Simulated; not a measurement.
## Electronic structure of C10H10O2Ru in real space

Input file:

```
crystal:
  periodic: [false, false, false]
  atoms:
    - {symbol: Ru, position_ang: [-0.163375, 0.137986, -0.512329]}
    - {symbol: C, position_ang: [0.933993, 0.692703, 1.438026]}
    - {symbol: C, position_ang: [2.268076, 1.370097, 1.543380]}
    - {symbol: C, position_ang: [-0.349159, 1.325160, 1.447742]}
    - {symbol: C, position_ang: [-1.368246, 0.297477, 1.429564]}
    - {symbol: C, position_ang: [-0.710506, -0.968981, 1.421478]}
    - {symbol: C, position_ang: [0.705010, -0.740206, 1.402838]}
    - {symbol: H, position_ang: [3.051846, 0.814522, 0.993464]}
    - {symbol: H, position_ang: [2.584762, 1.430116, 2.606216]}
    - {symbol: H, position_ang: [2.230651, 2.401276, 1.143428]}
    - {symbol: H, position_ang: [-0.527115, 2.407087, 1.481637]}
    - {symbol: H, position_ang: [-2.452370, 0.460978, 1.441926]}
    - {symbol: H, position_ang: [-1.205977, -1.946483, 1.387470]}
    - {symbol: H, position_ang: [1.485185, -1.511105, 1.417600]}
    - {symbol: C, position_ang: [1.274211, 0.262576, -1.676793]}
    - {symbol: O, position_ang: [2.203878, 0.346551, -2.375356]}
    - {symbol: C, position_ang: [-1.221234, 1.152323, -1.648338]}
    - {symbol: O, position_ang: [-1.897723, 1.816949, -2.326792]}
    - {symbol: C, position_ang: [-0.719661, -1.596872, -1.508824]}
    - {symbol: C, position_ang: [-1.726031, -1.823524, -2.373051]}
    - {symbol: H, position_ang: [-0.081489, -2.459897, -1.228136]}
    - {symbol: H, position_ang: [-2.400959, -1.030256, -2.735106]}
    - {symbol: H, position_ang: [-1.913787, -2.838467, -2.770023]}
basis:
  gaussian: {orbitals: def2-TZVP, initial_orbitals: start.molden}
hamiltonian: {xc: pbe0, dispersion: d4}
scf: {omitted_lower_state_checks: [starts]}
output: {orbitals: {seedname: orbitals}}
```

Command:

```sh
dft run in.yaml --threads 4 --pin off --events-out ev --progress --plain --max-ram 6963MiB
```

Geometry: PBE-D4/def2-SVP; core potentials replace the inner electrons of Ru.

Level of theory: RKS PBE0-D4/def2-TZVP.

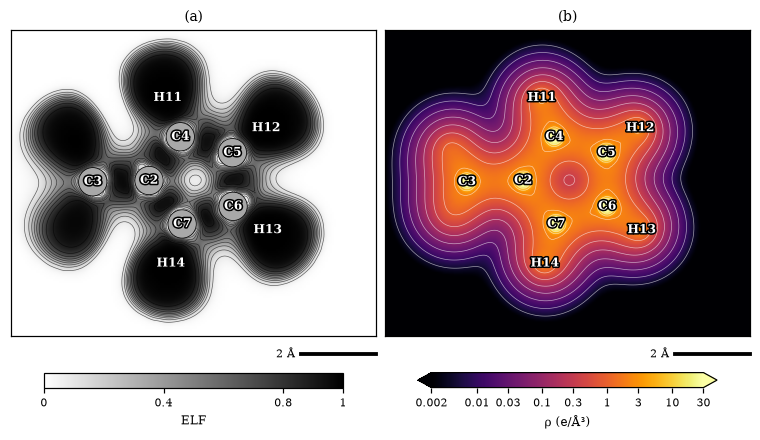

Figure 1. (a) ELF; (b) electron density on the plane of atoms C2, C4 and C5. Grey discs cover the atomic cores in the ELF map.

**What do the fields say about this system?**

The section cuts through C and H sites.
C–H (1.10 Å): the density is about 2 e/Å³ at the midpoint; the ELF climbs to about 1 towards the hydrogen, as it does in any bond to H (a covalent bond by its length).
C–C (1.43 Å): the density is about 2 e/Å³ at the midpoint; the ELF peaks at about 0.95 between the atoms; a covalent bond.
C–C (1.50 Å): the density is about 1.7 e/Å³ at the midpoint; the ELF peaks at about 0.95 between the atoms, as expected for a shared electron pair.

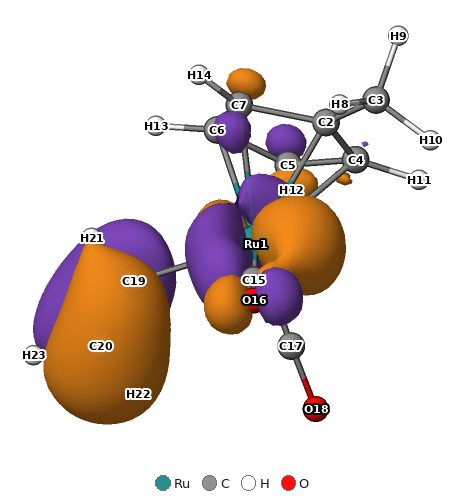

Figure 2. One frontier orbital at ±0.1 Å⁻³ᐟ² (orange and purple are the two phases), seen at an oblique angle.

**Which orbital is it: HOMO or LUMO?**

The HOMO, at −6.41 eV. By Hirshfeld shares it lies mainly on C20 (about 30 %), Ru1 (about 30 %) and C19 (about 20 %).

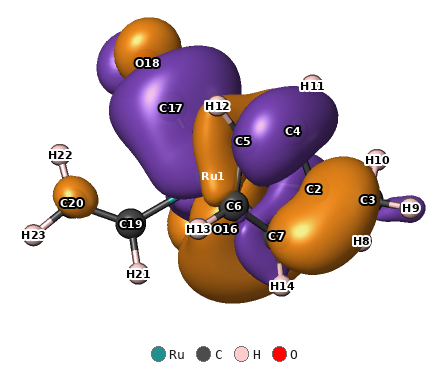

Figure 3. The LUMO at ±0.05 Å⁻³ᐟ² (orange and purple are the two phases), seen from one side.

**Describe this orbital and give its energy.**

Its weight (Hirshfeld) is mainly on Ru1 (about 25 %), C15 (about 15 %), C17 (about 15 %), O16 (about 10 %), O18 (about 5 %) and C5 (about 5 %). Its energy is −0.90 eV.

Cost: the PBE0-D4/def2-TZVP single point behind this (23 atoms in its input) needed 31 s on 4 threads of Arm Neoverse V2. The host was shared, so the time is rough. The program was a development build.
